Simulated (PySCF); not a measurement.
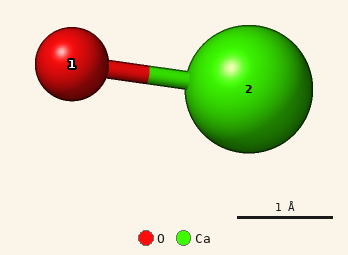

CaO, before the relaxation. Style: ball-and-stick. Shown at a tilt.

The start comes from GFN2-xTB. Its atoms were then displaced at random by about 0.03 Å.

Level of theory: PySCF 2.14.0, density-fitted response routines, PBE0-D3(BJ)/def2-SVP geometry optimisation, gas phase.

```xyz
2

O     0.9865   -0.0822    0.0066
Ca   -0.9368   -0.0055   -0.0288
```

> What does the optimiser find from here?

The largest moves after the best rigid fit, 0.061 Å, are those of O1 and Ca2. Largest moves by element: Ca 0.061 Å, O 0.061 Å. Some distances before and after: O1–Ca2 1.925 → 1.803 Å. After 4 geometry steps the energy has fallen by 0.176 eV.

History of the run:

| step | E − E(0), eV |
| --- | --- |
| 0 | 0.0000 |
| 1 | -0.1647 |
| 2 | -0.1754 |
| 3 | -0.1763 |
| 4 | -0.1764 |

The structure at the end:

```xyz
2

O     0.9254   -0.0798    0.0054
Ca   -0.8757   -0.0079   -0.0277
```

The end point in the same view:

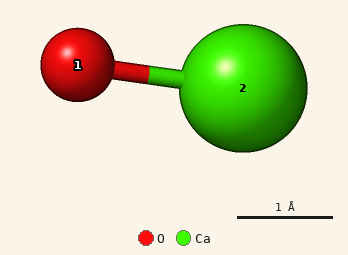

The PBE0-D3(BJ)/def2-SVP geometry optimisation behind this (2 atoms in its input) took 2 s (wall time) on one thread of AMD EPYC 7B13, with a peak memory of 0.24 GiB. The host was shared with other jobs, which can slow a run.
